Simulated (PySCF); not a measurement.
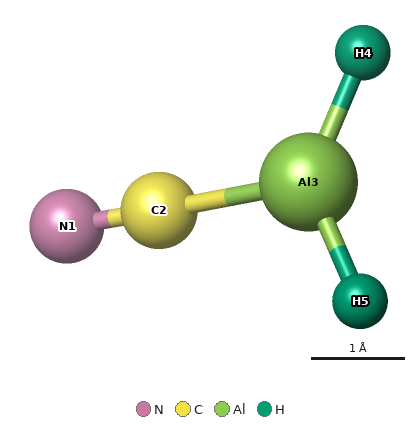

Figure 1. The structure as given in the input (ball-and-stick view, seen at an oblique angle; atoms are numbered from 1 in the order of the input). Sticks mark near contacts. Bond lengths as drawn: Al–C 1.96 Å, Al–H 1.52 to 1.56 Å and C–N 1.17 Å.

**Geometry relaxation of CH$_{2}$AlN (charge +1) (part 1 of 2)**

CH$_{2}$AlN, charge +1, multiplicity 2, computed with HF/6-31G*, UHF (PySCF 2.14.0).

The atoms were displaced at random from an optimised geometry. The geometry is that of the parent species in another charge or spin state. Figures and captions count atoms from 1; the log counts them from 0 in places.

## Log
```
#|     Arguments passed to driver run_optimizer():      |#
customengine              <pyscf.geomopt.geometric_solver.PySCFEngine object>
maxiter                   80
----------------------------------------------------------
Custom engine selected.
Bonds will be generated from interatomic distances less than 1.20 times sum of covalent radii
15 internal coordinates being used (instead of 15 Cartesians)
Internal coordinate system (atoms numbered from 1):
Distance 1-2
Distance 2-3
Distance 3-4
Distance 3-5
Angle 2-3-5
Angle 4-3-5
LinearAngleX 1-2-3
LinearAngleY 1-2-3
Out-of-Plane 3-2-4-5
Translation-X 1-5
Translation-Y 1-5
Translation-Z 1-5
Rotation-A 1-5
Rotation-B 1-5
Rotation-C 1-5
<class 'geometric.internal.Distance'> : 4
<class 'geometric.internal.Angle'> : 2
<class 'geometric.internal.LinearAngle'> : 2
<class 'geometric.internal.OutOfPlane'> : 1
<class 'geometric.internal.TranslationX'> : 1
<class 'geometric.internal.TranslationY'> : 1
<class 'geometric.internal.TranslationZ'> : 1
<class 'geometric.internal.RotationA'> : 1
<class 'geometric.internal.RotationB'> : 1
<class 'geometric.internal.RotationC'> : 1
> ===== Optimization Info: ====
> Job type: Energy minimization
> Maximum number of optimization cycles: 80
> Initial / maximum trust radius (Angstrom): 0.100 / 0.300
> Convergence Criteria:
> Will converge when all 5 criteria are reached:
>  |Delta-E| < 1.00e-06
>  RMS-Grad  < 3.00e-04
>  Max-Grad  < 4.50e-04
>  RMS-Disp  < 1.20e-03
>  Max-Disp  < 1.80e-03
> === End Optimization Info ===

Geometry optimization cycle 1
Cartesian coordinates (Angstrom)
 Atom        New coordinates             dX        dY        dZ
   N   1.393002  -1.341807   1.382737    0.000000  0.000000 -0.000000
   C   0.722306  -0.699410   0.672555    0.000000  0.000000  0.000000
  Al  -0.455262   0.400092  -0.435938    0.000000  0.000000  0.000000
   H  -1.613733  -0.317292  -1.105019    0.000000  0.000000  0.000000
   H   0.029266   1.875419  -0.594043    0.000000  0.000000  0.000000

WARN: HOMO -0.3398809832703 >= LUMO -0.3398809832703

converged SCF energy = -334.980164190643  <S^2> = 0.76665464  2S+1 = 2.0165859
--------------- SecondOrderUHF_Scanner gradients ---------------
         x                y                z
0 N    -0.0361189873     0.0338811311    -0.0360876226
1 C     0.0136548985    -0.0119989273     0.0128457327
2 Al     0.0201569235    -0.0384916495     0.0299365738
3 H     0.0077301542     0.0135017607     0.0000305806
4 H    -0.0054229888     0.0031076849    -0.0067252645
----------------------------------------------
cycle 1: E = -334.980164191  dE = -334.98  norm(grad) = 0.0857947
Step    0 : Gradient = 3.837e-02/6.128e-02 (rms/max) Energy = -334.9801641906
Hessian Eigenvalues: 4.50000e-02 5.00000e-02 5.00000e-02 ... 2.50000e-01 2.50000e-01 1.22000e+00

Geometry optimization cycle 2
Cartesian coordinates (Angstrom)
 Atom        New coordinates             dX        dY        dZ
   N   1.383181  -1.406222   1.413020   -0.009821 -0.064414  0.030283
   C   0.731568  -0.723448   0.678906    0.009262 -0.024038  0.006351
  Al  -0.444428   0.485430  -0.534696    0.010834  0.085338 -0.098759
   H  -1.616800  -0.405309  -1.045274   -0.003067 -0.088017  0.059745
   H   0.022058   1.966551  -0.591663   -0.007208  0.091132  0.002380
converged SCF energy = -334.991082011208  <S^2> = 0.78094669  2S+1 = 2.0307109
--------------- SecondOrderUHF_Scanner gradients ---------------
         x                y                z
0 N    -0.0017294339     0.0025939014    -0.0013862886
1 C    -0.0062667125     0.0029449987    -0.0060757001
2 Al     0.0161774191    -0.0103833021     0.0120091863
3 H    -0.0036746265     0.0018415126    -0.0018057213
4 H    -0.0045066462     0.0030028895    -0.0027414763
----------------------------------------------
cycle 2: E = -334.991082011  dE = -0.0109178  norm(grad) = 0.025831
Step    1 : Displace = 9.242e-02/1.310e-01 (rms/max) Trust = 1.000e-01 (=) Grad = 1.155e-02/2.267e-02 (rms/max) E (change) = -334.9910820112 (-1.092e-02) Quality = 1.216
Hessian Eigenvalues: 4.70643e-02 5.00000e-02 5.00000e-02 ... 2.49767e-01 2.50521e-01 1.25927e+00

Geometry optimization cycle 3
Cartesian coordinates (Angstrom)
 Atom        New coordinates             dX        dY        dZ
   N   1.396880  -1.426138   1.393171    0.013700 -0.019916 -0.019849
   C   0.722361  -0.719322   0.695268   -0.009208  0.004126  0.016362
  Al  -0.524857   0.543970  -0.503230   -0.080429  0.058541  0.031466
   H  -1.582291  -0.450560  -1.055422    0.034509 -0.045251 -0.010148
   H   0.063487   1.969052  -0.609494    0.041428  0.002501 -0.017831
converged SCF energy = -334.992817986058  <S^2> = 0.78295009  2S+1 = 2.032683
--------------- SecondOrderUHF_Scanner gradients ---------------
         x                y                z
0 N     0.0030773894    -0.0026031654     0.0041217346
1 C    -0.0058255052     0.0026908832    -0.0075878808
2 Al     0.0039593629     0.0009550421     0.0094351964
3 H     0.0003121938    -0.0006532195    -0.0023686750
4 H    -0.0015234410    -0.0003895404    -0.0036003752
----------------------------------------------
cycle 3: E = -334.992817986  dE = -0.00173597  norm(grad) = 0.0160988
Step    2 : Displace = 5.932e-02/1.034e-01 (rms/max) Trust = 1.414e-01 (+) Grad = 7.200e-03/1.028e-02 (rms/max) E (change) = -334.9928179861 (-1.736e-03) Quality = 1.006
Hessian Eigenvalues: 4.45731e-02 5.00000e-02 5.00000e-02 ... 2.50348e-01 2.50492e-01 1.27818e+00

Geometry optimization cycle 4
Cartesian coordinates (Angstrom)
 Atom        New coordinates             dX        dY        dZ
   N   1.397051  -1.408910   1.422016    0.000171  0.017228  0.028845
   C   0.741350  -0.714012   0.693153    0.018989  0.005310 -0.002115
  Al  -0.507558   0.532693  -0.630657    0.017299 -0.011277 -0.127427
   H  -1.630487  -0.448716  -1.026486   -0.048197  0.001844  0.028936
   H   0.075225   1.955947  -0.537734    0.011738 -0.013105  0.071760
converged SCF energy = -334.993304904755  <S^2> = 0.77999476  2S+1 = 2.0297731
--------------- SecondOrderUHF_Scanner gradients ---------------
         x                y                z
0 N     0.0038730443    -0.0041304297     0.0042208638
1 C    -0.0034509387     0.0023722872    -0.0023023770
2 Al     0.0013223944     0.0022326423    -0.0061306491
3 H     0.0004640019     0.0009589571     0.0027117491
4 H    -0.0022085019    -0.0014334569     0.0015004132
----------------------------------------------
cycle 4: E = -334.993304905  dE = -0.000486919  norm(grad) = 0.0116062
Step    3 : Displace = 7.313e-02/1.273e-01 (rms/max) Trust = 2.000e-01 (+) Grad = 5.190e-03/7.062e-03 (rms/max) E (change) = -334.9933049048 (-4.869e-04) Quality = 0.340
Hessian Eigenvalues: 4.99091e-02 5.00000e-02 5.00000e-02 ... 2.50028e-01 2.50532e-01 1.26632e+00

Geometry optimization cycle 5
Cartesian coordinates (Angstrom)
 Atom        New coordinates             dX        dY        dZ
   N   1.423470  -1.396651   1.415746    0.026419  0.012259 -0.006270
   C   0.744407  -0.708784   0.706147    0.003057  0.005228  0.012994
  Al  -0.539370   0.521440  -0.574064   -0.031812 -0.011253  0.056592
   H  -1.650226  -0.431557  -1.079965   -0.019739  0.017159 -0.053478
   H   0.097299   1.932554  -0.547571    0.022074 -0.023393 -0.009838
converged SCF energy = -334.99380802662  <S^2> = 0.77792682  2S+1 = 2.0277345
--------------- SecondOrderUHF_Scanner gradients ---------------
         x                y                z
0 N     0.0009824369    -0.0016378587     0.0015852901
1 C     0.0002219057     0.0010742894    -0.0007912604
2 Al    -0.0003528442    -0.0002638520     0.0002633848
3 H    -0.0005600601     0.0004156934    -0.0006247536
4 H    -0.0002914383     0.0004117279    -0.0004326609
----------------------------------------------
cycle 5: E = -334.993808027  dE = -0.000503122  norm(grad) = 0.00309391
Step    4 : Displace = 4.492e-02/6.490e-02 (rms/max) Trust = 2.000e-01 (=) Grad = 1.384e-03/2.482e-03 (rms/max) E (change) = -334.9938080266 (-5.031e-04) Quality = 0.840
Hessian Eigenvalues: 4.96279e-02 5.00000e-02 5.00000e-02 ... 2.49770e-01 2.55588e-01 1.24155e+00

Geometry optimization cycle 6
Cartesian coordinates (Angstrom)
 Atom        New coordinates             dX        dY        dZ
   N   1.416455  -1.396436   1.409330   -0.007015  0.000215 -0.006416
   C   0.737114  -0.708065   0.702345   -0.007292  0.000720 -0.003801
  Al  -0.537715   0.526204  -0.573497    0.001655  0.004764  0.000567
   H  -1.639282  -0.441580  -1.069749    0.010944 -0.010024  0.010215
   H   0.099007   1.936879  -0.548137    0.001709  0.004325 -0.000566
converged SCF energy = -334.993847437458  <S^2> = 0.77703867  2S+1 = 2.0268583
--------------- SecondOrderUHF_Scanner gradients ---------------
         x                y                z
0 N    -0.0001327035    -0.0002462731     0.0002882827
1 C     0.0006568086    -0.0002265097     0.0000143101
2 Al    -0.0002052766     0.0000928702     0.0002884374
3 H    -0.0001229104     0.0001064317    -0.0002451088
4 H    -0.0001959181     0.0002734809    -0.0003459214
----------------------------------------------
cycle 6: E = -334.993847437  dE = -3.94108e-05  norm(grad) = 0.00104766
Step    5 : Displace = 1.030e-02/1.795e-02 (rms/max) Trust = 2.828e-01 (+) Grad = 4.685e-04/6.949e-04 (rms/max) E (change) = -334.9938474375 (-3.941e-05) Quality = 1.302
Hessian Eigenvalues: 4.99791e-02 5.00000e-02 5.00000e-02 ... 2.43762e-01 2.52699e-01 1.25960e+00

Geometry optimization cycle 7
Cartesian coordinates (Angstrom)
 Atom        New coordinates             dX        dY        dZ
   N   1.415235  -1.391773   1.405984   -0.001221  0.004663 -0.003346
   C   0.732532  -0.705810   0.700467   -0.004582  0.002255 -0.001879
  Al  -0.538042   0.526280  -0.576241   -0.000327  0.000076 -0.002744
   H  -1.638224  -0.445235  -1.067126    0.001059 -0.003655  0.002623
   H   0.104079   1.933540  -0.542791    0.005072 -0.003339  0.005346
converged SCF energy = -334.993860804614  <S^2> = 0.77684015  2S+1 = 2.0266624
--------------- SecondOrderUHF_Scanner gradients ---------------
         x                y                z
0 N    -0.0004525716     0.0001765971    -0.0001814060
1 C     0.0006413007    -0.0003785343     0.0002605473
2 Al    -0.0001086889     0.0002648495    -0.0000037933
3 H     0.0000388133    -0.0000284875     0.0000170921
4 H    -0.0001188535    -0.0000344248    -0.0000924401
----------------------------------------------
cycle 7: E = -334.993860805  dE = -1.33672e-05  norm(grad) = 0.000999897
Step    6 : Displace = 5.630e-03/8.074e-03 (rms/max) Trust = 3.000e-01 (+) Grad = 4.472e-04/7.889e-04 (rms/max) E (change) = -334.9938608046 (-1.337e-05) Quality = 1.272
Hessian Eigenvalues: 4.96884e-02 5.00000e-02 5.00000e-02 ... 2.44901e-01 2.51636e-01 1.28953e+00

Geometry optimization cycle 8
Cartesian coordinates (Angstrom)
 Atom        New coordinates             dX        dY        dZ
   N   1.416855  -1.387725   1.404761    0.001621  0.004048 -0.001223
   C   0.730101  -0.704654   0.700235   -0.002431  0.001156 -0.000232
  Al  -0.538862   0.524554  -0.577036   -0.000820 -0.001726 -0.000795
   H  -1.640312  -0.445033  -1.068649   -0.002089  0.000202 -0.001523
   H   0.107797   1.929860  -0.539018    0.003718 -0.003680  0.003773
converged SCF energy = -334.993864570367  <S^2> = 0.77705226  2S+1 = 2.0268717
--------------- SecondOrderUHF_Scanner gradients ---------------
         x                y                z
0 N    -0.0003270747     0.0000959632    -0.0001417293
1 C     0.0003683773    -0.0000754759     0.0001037110
2 Al    -0.0000802082     0.0000560901    -0.0000489353
3 H     0.0000464407    -0.0000428726     0.0000638206
4 H    -0.0000075352    -0.0000337047     0.0000231329
----------------------------------------------
cycle 8: E = -334.99386457  dE = -3.76575e-06  norm(grad) = 0.000556955
Step    7 : Displace = 4.010e-03/6.414e-03 (rms/max) Trust = 3.000e-01 (=) Grad = 2.491e-04/3.901e-04 (rms/max) E (change) = -334.9938645704 (-3.766e-06) Quality = 1.328
Hessian Eigenvalues: 4.97525e-02 4.99998e-02 5.00000e-02 ... 2.31109e-01 2.54788e-01 1.25388e+00

Geometry optimization cycle 9
Cartesian coordinates (Angstrom)
 Atom        New coordinates             dX        dY        dZ
   N   1.419117  -1.385023   1.404423    0.002262  0.002702 -0.000338
   C   0.728618  -0.704593   0.700760   -0.001483  0.000061  0.000525
  Al  -0.539583   0.523091  -0.576836   -0.000721 -0.001463  0.000200
   H  -1.642413  -0.443675  -1.070935   -0.002100  0.001358 -0.002286
   H   0.109839   1.927202  -0.537119    0.002042 -0.002658  0.001899
converged SCF energy = -334.993866037209  <S^2> = 0.77724951  2S+1 = 2.0270664
--------------- SecondOrderUHF_Scanner gradients ---------------
         x                y                z
0 N    -0.0001255360    -0.0000520367    -0.0000061770
1 C     0.0001097984     0.0001780768    -0.0000755660
2 Al    -0.0000346560    -0.0000737347     0.0000005764
3 H     0.0000207403    -0.0000209135     0.0000356243
4 H     0.0000296532    -0.0000313919     0.0000455422
----------------------------------------------
cycle 9: E = -334.993866037  dE = -1.46684e-06  norm(grad) = 0.000284071
Step    8 : Displace = 2.967e-03/3.827e-03 (rms/max) Trust = 3.000e-01 (=) Grad = 1.270e-04/2.224e-04 (rms/max) E (change) = -334.9938660372 (-1.467e-06) Quality = 1.350
Hessian Eigenvalues: 4.53842e-02 4.99981e-02 5.00000e-02 ... 2.38661e-01 2.64517e-01 1.26318e+00

Geometry optimization cycle 10
Cartesian coordinates (Angstrom)
 Atom        New coordinates             dX        dY        dZ
   N   1.421147  -1.383474   1.404444    0.002029  0.001549  0.000021
   C   0.727553  -0.705290   0.701527   -0.001065 -0.000697  0.000767
  Al  -0.540076   0.522305  -0.576534   -0.000493 -0.000786  0.000302
   H  -1.643789  -0.442423  -1.072695   -0.001376  0.001253 -0.001760
   H   0.110745   1.925884  -0.536450    0.000905 -0.001318  0.000669
converged SCF energy = -334.993866807996  <S^2> = 0.77732587  2S+1 = 2.0271417
--------------- SecondOrderUHF_Scanner gradients ---------------
         x                y                z
0 N     0.0000078597    -0.0001154026     0.0000665098
1 C    -0.0000343492     0.0002414435    -0.0001361989
2 Al    -0.0000105057    -0.0001228381     0.0000333924
3 H     0.0000002772    -0.0000004700     0.0000046441
4 H     0.0000367180    -0.0000027328     0.0000316526
----------------------------------------------
cycle 10: E = -334.993866808  dE = -7.70787e-07  norm(grad) = 0.000338411
Step    9 : Displace = 1.962e-03/2.576e-03 (rms/max) Trust = 3.000e-01 (=) Grad = 1.513e-04/2.793e-04 (rms/max) E (change) = -334.9938668080 (-7.708e-07) Quality = 1.410
Hessian Eigenvalues: 3.90534e-02 4.99982e-02 5.00000e-02 ... 2.38815e-01 2.61166e-01 1.29953e+00

Geometry optimization cycle 11
Cartesian coordinates (Angstrom)
 Atom        New coordinates             dX        dY        dZ
   N   1.422706  -1.382689   1.404586    0.001560  0.000785  0.000142
   C   0.726735  -0.706330   0.702260   -0.000818 -0.001040  0.000733
  Al  -0.540370   0.522121  -0.576382   -0.000294 -0.000184  0.000152
   H  -1.644470  -0.441560  -1.073741   -0.000681  0.000863 -0.001046
   H   0.110978   1.925460  -0.536431    0.000234 -0.000424  0.000019
converged SCF energy = -334.993867231314  <S^2> = 0.77729173  2S+1 = 2.027108
--------------- SecondOrderUHF_Scanner gradients ---------------
         x                y                z
0 N     0.0000540116    -0.0000862129     0.0000577202
1 C    -0.0000694397     0.0001488141    -0.0000848743
2 Al     0.0000065160    -0.0000772242     0.0000309803
3 H    -0.0000083166     0.0000081194    -0.0000113950
4 H     0.0000172287     0.0000065036     0.0000075688
----------------------------------------------
cycle 11: E = -334.993867231  dE = -4.23319e-07  norm(grad) = 0.000235542
Step   10 : Displace = 1.268e-03/1.756e-03 (rms/max) Trust = 3.000e-01 (=) Grad = 1.053e-04/1.849e-04 (rms/max) E (change) = -334.9938672313 (-4.233e-07) Quality = 1.260
Hessian Eigenvalues: 3.89379e-02 4.99992e-02 5.00000e-02 ... 2.25590e-01 2.49685e-01 1.27914e+00

Geometry optimization cycle 12
Cartesian coordinates (Angstrom)
 Atom        New coordinates             dX        dY        dZ
   N   1.422987  -1.382719   1.404686    0.000280 -0.000030  0.000100
   C   0.726550  -0.706828   0.702437   -0.000185 -0.000498  0.000177
  Al  -0.540381   0.522332  -0.576454   -0.000011  0.000211 -0.000072
   H  -1.644383  -0.441496  -1.073725    0.000087  0.000064  0.000016
   H   0.110807   1.925712  -0.536652   -0.000171  0.000252 -0.000221
converged SCF energy = -334.993867315443  <S^2> = 0.77722562  2S+1 = 2.0270428
--------------- SecondOrderUHF_Scanner gradients ---------------
         x                y                z
0 N     0.0000261083    -0.0000303478     0.0000143423
1 C    -0.0000301893     0.0000445980    -0.0000152790
2 Al     0.0000050248    -0.0000232877     0.0000087681
3 H    -0.0000039205     0.0000040960    -0.0000063313
4 H     0.0000029767     0.0000049415    -0.0000015000
----------------------------------------------
cycle 12: E = -334.993867315  dE = -8.41292e-08  norm(grad) = 7.5461e-05
```

Run time: the PySCF run behind this (5 atoms in its input) took 26 s on one thread of Arm Neoverse V2. The host was shared, so the time is rough.
